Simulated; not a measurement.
# PbTe: phonon dispersion

A single layer of PbTe with a square cell, 3.3 Å from its lowest to its highest nuclei, a = 4.509 Å in the plane. Frequencies computed with LDA by linear response on a 4 × 4 × 1 mesh of wavevectors. The density of states beside it is slightly smoothed.

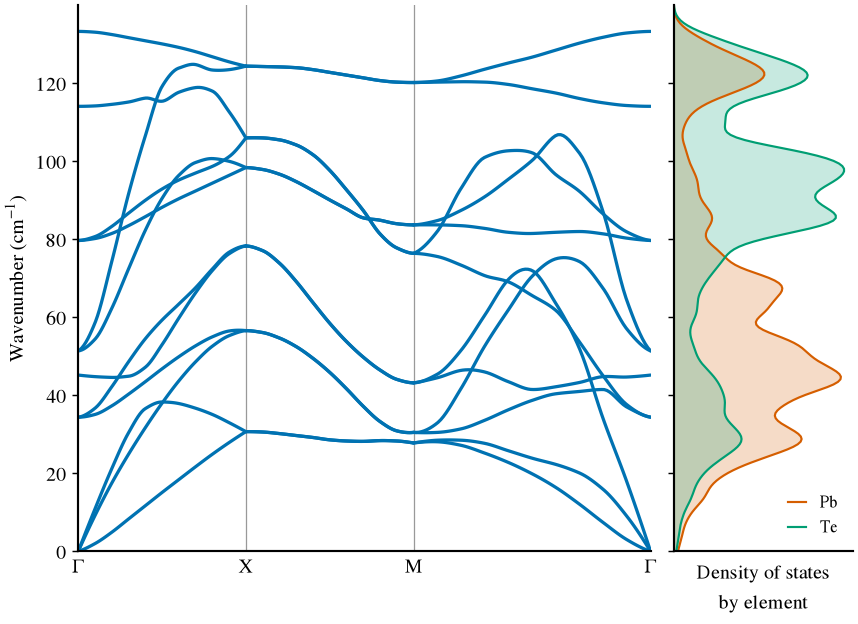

Half of the modes lie below 73.0 cm⁻¹. With these modes the heat capacity at 300 K is 99 % of the Dulong–Petit value. The zero-point energy comes to 13.5 meV per atom. The long-range electric field of polar modes is left out.

Measured cost: 22 min on 4 threads of Arm Neoverse V1, shared host (DFPT phonons, LDA, TePb, 4 atoms, k-mesh 8×8×1, cutoff 420 eV, q-mesh 4×4×1).
